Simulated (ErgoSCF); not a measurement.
# InH3F− ([InFH3]-): an attempt with ErgoSCF

Aim: the energy of InH3F− ([InFH3]-).

The results are computed with ErgoSCF 3.8.

7 further runs of the same task are left out: 2 that didn't finish, 5 set aside as unsound or not needed.

## Step 1: The structure to begin with

InH3F−: 5 atoms, total charge -1, spin state singlet. SMILES: `[H][In-]([H])([H])[F]`. The shape comes from GFN2-xTB, which is rough for such elements, and wasn't checked as a minimum.

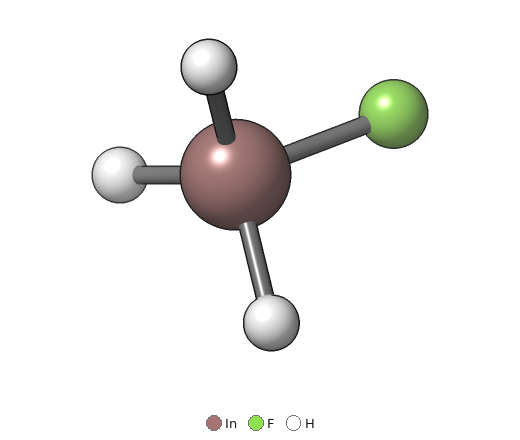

The structure, seen from a chosen angle (indium brown, fluorine green, hydrogen white).

## Step 2: The job

The input, geom.xyz:

```xyz
5
FH3In
In     0.001730     0.003130    -0.134360
F      0.009540    -0.019260     1.883540
H      1.643850     0.009670    -0.593190
H     -0.832240     1.425350    -0.564970
H     -0.822880    -1.418880    -0.591010
```

The input, ergo.in:

```
set_nthreads(1)
molecule "geom.xyz"
scf.starting_guess_disturbance = 0.02
charge = -1
XC.type = "Turbo"
scf.output_mulliken_pop = 1
scf.max_number_of_iterations = 61
scf.max_iterations = 1
scf.use_diagonalization = 1
scf.convergence_threshold = 1e-06
scf.force_unrestricted = 1
tmpdir = "."
basis = "STO-3G"
run "KT2"
```

The run is started by

```sh
ergo < ergo.in
```

The log of the run:

```text
INMA ERGO version 3.8
INMA  starting_guess_disturbance := 0.02
INMA  charge := -1
INMA  type := Turbo
INMA  output_mulliken_pop := 1
INMA  max_number_of_iterations := 61
ERMA Variable max_iterations not found.
```

The script printed:

```text
line 8: Unknown variable at 'max_iterations'
line 8: Aborted.
```

It took 0.04 s on 1 thread of Intel Xeon at 2.50GHz (Skylake/Cascade Lake), shared host.

## Step 3: Diagnosis

The program refused the input.

The log says `line 8: Unknown variable at 'max_iterations'`. The fault: the input text is malformed or holds a word that the program doesn't know (`scf.max_iterations`).
